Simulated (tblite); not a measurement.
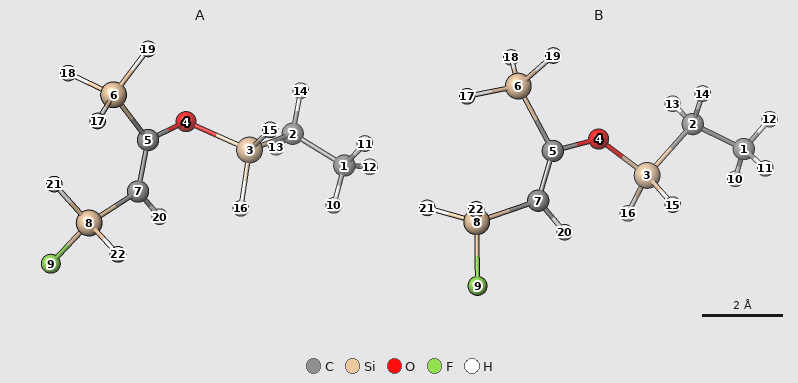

Two geometries of C$_{4}$H$_{13}$FOSi$_{3}$, drawn at one scale. One is the start of a relaxation, the other its converged end. The picture is a ball-and-stick view, seen at a tilt.

The calculation used tblite 0.8.0, GFN2-xTB geometry optimisation, gas phase. 

Which of the two is the end point?

Structure B is the relaxed one. The largest move after the best rigid fit is that of H15, 1.93 Å. By element the largest moves are H 1.93 Å, F 1.58 Å, O 0.82 Å, C 0.69 Å, Si 0.68 Å. Some distances before and after: Si6–Si8 3.285 → 3.654 Å, Si3–O4 1.767 → 1.630 Å, Si8–F9 1.693 → 1.615 Å, O4–C5 1.413 → 1.360 Å. Among the angles between lasting bonds that change: Si3–O4–C5 112.9° → 132.9°, O4–C5–Si6 122.1° → 107.4°, H13–C2–H14 114.2° → 106.4°. Groups turn about O4–C5 by about 60°, C7–Si8 by about 40°, C5–Si6 by about 30°. Over 241 geometry steps the energy falls by 27.9 kcal/mol.

Cost: the GFN2-xTB geometry optimisation behind this (22 atoms in its input) took 2.7 s of wall time on one thread of Arm Neoverse V1, with a peak memory of 0.18 GiB. The host was shared with other jobs, which can slow a run.
